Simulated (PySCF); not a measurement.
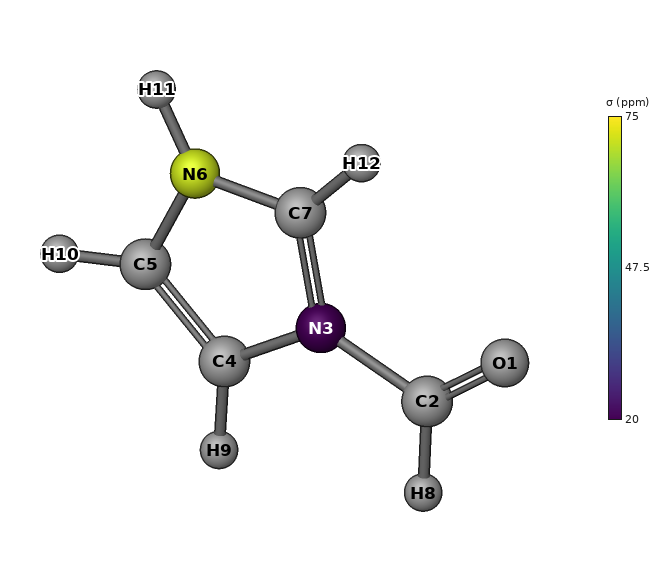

Atoms are coloured by their isotropic NMR shieldings (N only, the others grey). Charge +1, singlet. Computed geometry: GFN2-xTB optimisation. No frequency run is at hand to confirm it as a minimum. Level of theory: GIAO PBE0/pcSseg-1 NMR shielding, non-relativistic, gas phase (PySCF 2.14.0).

Give the isotropic NMR shieldings of the N atoms atom by atom.

| atom | σ (ppm) |
| --- | --- |
| N3 | 20.0 |
| N6 | 70.5 |

The PBE0/pcSseg-1 NMR shielding run behind this (12 atoms in its input) took 13 s of wall time on one thread (processor not recorded).
